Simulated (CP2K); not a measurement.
**BLYP-D3(BJ)/DZVP-MOLOPT-SR-GTH (core potential) run of CHFGaN (SMILES N#[C][GaH][F])**

What is the vertical ionisation energy of CHFGaN at BLYP-D3(BJ)/DZVP-MOLOPT-SR-GTH (core potential)? 

Program for the calculation: CP2K 2026.2.

1 further run of the same task is left out (set aside as unsound or not needed). Runs told in other sessions of the task aren't counted.

## Step 1: The system as given

CHFGaN: 5 atoms, total charge 0, spin state singlet. SMILES: `N#[C][GaH][F]`. The coordinates come from a PBE0-D4/def2-TZVP relaxation.

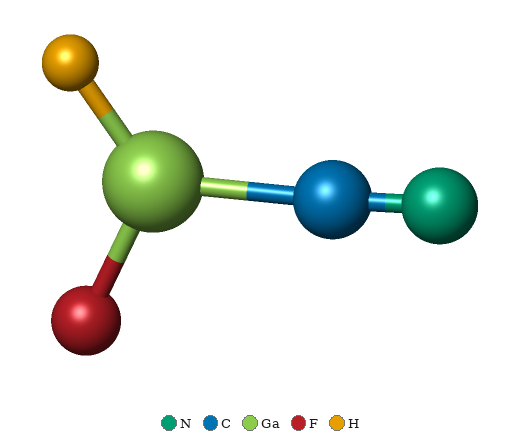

The structure, seen from a chosen angle (nitrogen teal, carbon blue, gallium green, fluorine red, hydrogen amber).

## Step 2: The energy at BLYP-D3(BJ)/DZVP-MOLOPT-SR-GTH (core potential)

File molecule.xyz:

```xyz
5

N      1.214000    -1.657200     1.266000
C      0.641000    -0.864700     0.656300
Ga    -0.259700     0.519000    -0.345500
F     -1.724700    -0.053500    -1.092600
H      0.179200     1.982700    -0.525600
```

File qs.inp:

```
&GLOBAL
    PROJECT_NAME qs
    RUN_TYPE ENERGY
    PRINT_LEVEL MEDIUM
&END GLOBAL
&FORCE_EVAL
    METHOD QS
    &DFT
        BASIS_SET_FILE_NAME BASIS_MOLOPT
        POTENTIAL_FILE_NAME GTH_POTENTIALS
        &QS
            METHOD GPW
            EPS_DEFAULT 1.0E-10
        &END QS
        &MGRID
            CUTOFF 400
            REL_CUTOFF 50
            NGRIDS 4
        &END MGRID
        &POISSON
            PERIODIC NONE
            POISSON_SOLVER MULTIPOLE
        &END POISSON
        &SCF
            SCF_GUESS ATOMIC
            EPS_SCF 1.0E-06
            MAX_SCF 100
            ADDED_MOS 10
            &DIAGONALIZATION
                ALGORITHM STANDARD
            &END DIAGONALIZATION
            &MIXING
                METHOD BROYDEN_MIXING
                ALPHA 0.3
                NBUFFER 8
            &END MIXING
        &END SCF
        &XC
            &XC_FUNCTIONAL BLYP
            &END XC_FUNCTIONAL
            &VDW_POTENTIAL
                POTENTIAL_TYPE PAIR_POTENTIAL
                &PAIR_POTENTIAL
                    TYPE DFTD3(BJ)
                    PARAMETER_FILE_NAME dftd3.dat
                    REFERENCE_FUNCTIONAL BLYP
                    R_CUTOFF 15
                &END PAIR_POTENTIAL
            &END VDW_POTENTIAL
        &END XC
        &PRINT
            &MOMENTS
                PERIODIC F
                REFERENCE COM
                MAX_MOMENT 1
            &END MOMENTS
            &MO ON
                ENERGIES T
                OCCUPATION_NUMBERS T
                NDIGITS 6
                &EACH
                    QS_SCF 0
                &END EACH
                ADD_LAST NUMERIC
            &END MO
            &HIRSHFELD OFF
            &END HIRSHFELD
        &END PRINT
    &END DFT
    &SUBSYS
        &CELL
            ABC 9.9 10.6 9.4
            PERIODIC NONE
        &END CELL
        &TOPOLOGY
            COORD_FILE_NAME molecule.xyz
            COORD_FILE_FORMAT XYZ
            &CENTER_COORDINATES
            &END CENTER_COORDINATES
        &END TOPOLOGY
        &KIND N
            BASIS_SET DZVP-MOLOPT-SR-GTH-q5
            POTENTIAL GTH-BLYP-q5
        &END KIND
        &KIND C
            BASIS_SET DZVP-MOLOPT-SR-GTH-q4
            POTENTIAL GTH-BLYP-q4
        &END KIND
        &KIND Ga
            BASIS_SET DZVP-MOLOPT-SR-GTH-q13
            POTENTIAL GTH-BLYP-q13
        &END KIND
        &KIND F
            BASIS_SET DZVP-MOLOPT-SR-GTH-q7
            POTENTIAL GTH-BLYP-q7
        &END KIND
        &KIND H
            BASIS_SET DZVP-MOLOPT-SR-GTH-q1
            POTENTIAL GTH-BLYP-q1
        &END KIND
    &END SUBSYS
&END FORCE_EVAL
```

The run is started by

```sh
OMP_NUM_THREADS=1 cp2k.psmp -i qs.inp > qs.out 2>&1
```

Log:

```text
CP2K| version string:                                       CP2K version 2026.2
[...]
 GLOBAL| Method name                                                        CP2K
[...]
 GLOBAL| Run type                                                         ENERGY
[...]
 DFT| Spin restricted Kohn-Sham (RKS) calculation                            RKS
 DFT| Multiplicity                                                             1
[...]
 DFT| Charge                                                                   0
[...]
 FUNCTIONAL| BECKE88:
 FUNCTIONAL| LYP:
[...]
 QS| Method:                                                                 GPW
[...]
 QS| Density cutoff [a.u.]:                                                200.0
[...]
 QS| Relative density cutoff [a.u.]:                                        25.0
[...]
                             - Atoms:                                          5
[...]
                             - Spherical basis functions:                     69
[...]
 Number of electrons:                                                         30
[...]
     1 NoMix/Diag. 0.30E+00    1.0     1.08315942      -114.3516101313 -1.14E+02
[...]
    28 Broy./Diag. 0.30E+00    1.5     0.00000081      -114.8241819642 -9.95E-06
  *** SCF run converged in    28 steps ***
[...]
  Overlap energy of the core charge distribution:               0.00000736301076
  Self energy of the core charge distribution:               -201.62687024627780
  Core Hamiltonian energy:                                     59.26656691391460
  Hartree energy:                                              46.84178894348324
  Exchange-correlation energy:                                -19.29958469735874
  Dispersion energy:                                           -0.00609024097839
  Total energy:                                              -114.82418196420635
[...]
                     Mulliken Population Analysis
 #  Atom  Element  Kind  Atomic population                           Net charge
       1     N        1          5.377820                             -0.377820
       2     C        2          3.675434                              0.324566
       3     Ga       3         12.690655                              0.309345
       4     F        4          7.355149                             -0.355149
       5     H        5          0.900941                              0.099059
 # Total charge                             30.000000                  0.000000
[...]
  Dipole moment [Debye]
    X=  0.1863840E+00 Y=  0.3137709E+01 Z= -0.8238325E+00  Total=      3.2494084
 ENERGY| Total FORCE_EVAL ( QS ) energy [hartree]           -114.824181964206346
[...]
```

It took 41 s on 1 thread of Intel Xeon 6975P-C (Granite Rapids), shared host; peak memory 1.4 GiB.

## Step 3: The doublet cation at the same level

File molecule.inp:

```
&GLOBAL
  PROJECT_NAME molecule
  RUN_TYPE ENERGY
  PRINT_LEVEL MEDIUM
&END GLOBAL
&FORCE_EVAL
  METHOD Quickstep
  &DFT
    BASIS_SET_FILE_NAME BASIS_MOLOPT
    POTENTIAL_FILE_NAME GTH_POTENTIALS
    CHARGE 1
    MULTIPLICITY 2
    UKS T
    &QS
      METHOD GPW
      EPS_DEFAULT 1.0E-10
    &END QS
    # real-space grids
    &MGRID
      CUTOFF 400
      REL_CUTOFF 50
      NGRIDS 4
    &END MGRID
    &POISSON
      PERIODIC NONE
      POISSON_SOLVER MULTIPOLE
    &END POISSON
    # self-consistent field
    &SCF
      SCF_GUESS ATOMIC
      EPS_SCF 1.0E-06
      MAX_SCF 40
      &OT ON
        MINIMIZER DIIS
        PRECONDITIONER FULL_SINGLE_INVERSE
      &END OT
      &OUTER_SCF
        EPS_SCF 1.0E-06
        MAX_SCF 8
      &END OUTER_SCF
    &END SCF
    # exchange and correlation
    &XC
      &XC_FUNCTIONAL BLYP
      &END XC_FUNCTIONAL
      &VDW_POTENTIAL
        POTENTIAL_TYPE PAIR_POTENTIAL
        &PAIR_POTENTIAL
          TYPE DFTD3(BJ)
          PARAMETER_FILE_NAME dftd3.dat
          REFERENCE_FUNCTIONAL BLYP
          R_CUTOFF 15
        &END PAIR_POTENTIAL
      &END VDW_POTENTIAL
    &END XC
    # extra output
    &PRINT
      &MOMENTS
        PERIODIC F
        REFERENCE COM
        MAX_MOMENT 1
      &END MOMENTS
      &MO_CUBES
        NLUMO 3
        NHOMO -1
        WRITE_CUBE F
      &END MO_CUBES
      &HIRSHFELD OFF
      &END HIRSHFELD
    &END PRINT
  &END DFT
  &SUBSYS
    &CELL
      ABC [angstrom] 9.9 10.6 9.4
      PERIODIC NONE
    &END CELL
    &COORD
      N      6.419350     3.480050     5.879300
      C      5.846350     4.272550     5.269600
      Ga     4.945650     5.656250     4.267800
      F      3.480650     5.083750     3.520700
      H      5.384550     7.119950     4.087700
    &END COORD
    &KIND N
      BASIS_SET DZVP-MOLOPT-SR-GTH-q5
      POTENTIAL GTH-BLYP-q5
    &END KIND
    &KIND C
      BASIS_SET DZVP-MOLOPT-SR-GTH-q4
      POTENTIAL GTH-BLYP-q4
    &END KIND
    &KIND Ga
      BASIS_SET DZVP-MOLOPT-SR-GTH-q13
      POTENTIAL GTH-BLYP-q13
    &END KIND
    &KIND F
      BASIS_SET DZVP-MOLOPT-SR-GTH-q7
      POTENTIAL GTH-BLYP-q7
    &END KIND
    &KIND H
      BASIS_SET DZVP-MOLOPT-SR-GTH-q1
      POTENTIAL GTH-BLYP-q1
    &END KIND
  &END SUBSYS
&END FORCE_EVAL
```

The run is started by

```sh
OMP_NUM_THREADS=1 cp2k.psmp -i molecule.inp -o molecule.out
```

Log:

```text
CP2K| version string:                                       CP2K version 2026.2
[...]
 GLOBAL| Method name                                                        CP2K
[...]
 GLOBAL| Run type                                                         ENERGY
[...]
 DFT| Spin unrestricted (spin-polarized) Kohn-Sham calculation               UKS
 DFT| Multiplicity                                                             2
[...]
 DFT| Charge                                                                   1
[...]
 FUNCTIONAL| BECKE88:
 FUNCTIONAL| LYP:
[...]
 QS| Method:                                                                 GPW
[...]
 QS| Density cutoff [a.u.]:                                                200.0
[...]
 QS| Relative density cutoff [a.u.]:                                        25.0
[...]
                             - Atoms:                                          5
[...]
                             - Spherical basis functions:                     69
[...]
 Number of electrons:                                                         15
[...]
     1 OT DIIS     0.80E-01    2.0     0.12500157      -111.3995963195 -1.11E+02
[...]
     6 OT DIIS     0.80E-01    2.0     0.00000072      -114.3939754947 -2.81E-09
  *** SCF run converged in     6 steps ***
[...]
  Overlap energy of the core charge distribution:               0.00000736301076
  Self energy of the core charge distribution:               -201.62687024627780
  Core Hamiltonian energy:                                     58.85484367756196
  Hartree energy:                                              47.31808223871610
  Exchange-correlation energy:                                -18.93394828668691
  Dispersion energy:                                           -0.00609024097839
  Total energy:                                              -114.39397549465428
[...]
                     Mulliken Population Analysis
 #  Atom  Element  Kind  Atomic population (alpha,beta) Net charge  Spin moment
       1     N        1         2.737688     2.327536    -0.065224     0.410152
       2     C        2         1.845526     1.763583     0.390891     0.081943
       3     Ga       3         6.202666     6.137748     0.659585     0.064918
       4     F        4         3.700790     3.461964    -0.162754     0.238826
       5     H        5         0.513330     0.309169     0.177501     0.204161
 # Total charge and spin       15.000000    14.000000     1.000000     1.000000
[...]
  Dipole moment [Debye]
    X=  0.2085191E+01 Y=  0.2259874E+01 Z=  0.6306846E+00  Total=      3.1389192
[...]
 HOMO - LUMO gap [eV] :    0.549105
 ENERGY| Total FORCE_EVAL ( QS ) energy [hartree]           -114.393975494654285
[...]
```

It took 3.1 min on 1 thread of Intel Xeon 6975P-C (Granite Rapids), shared host; peak memory 1.1 GiB.

## Step 4: What came out

At BLYP-D3(BJ)/DZVP-MOLOPT-SR-GTH (core potential):

| quantity | value |
| --- | --- |
| singlet CHFGaN: total energy | -114.82418 Eh |
| singlet CHFGaN: dipole moment | 3.25 D |
| singlet CHFGaN: HOMO energy | -8.45 eV |
| singlet CHFGaN: LUMO energy | -3.34 eV |
| singlet CHFGaN: HOMO–LUMO gap | 5.11 eV |
| singlet CHFGaN: dispersion energy | -15.99 kJ/mol |
| doublet cation: total energy | -114.39398 Eh |
| doublet cation: HOMO energy (highest over α and β) | -15.49 eV |
| doublet cation: LUMO energy (lowest over α and β) | -14.94 eV |
| doublet cation: dispersion energy | -15.99 kJ/mol |
| doublet cation: ⟨S²⟩ | 0.757 |
| vertical ionisation energy (to the doublet cation) | 11.707 eV |

**Reading.** Removing an electron at fixed nuclei costs 11.71 eV (1130 kJ/mol). −ε(HOMO) before ionisation, 8.45 eV, is 3.25 eV below this ionisation energy.
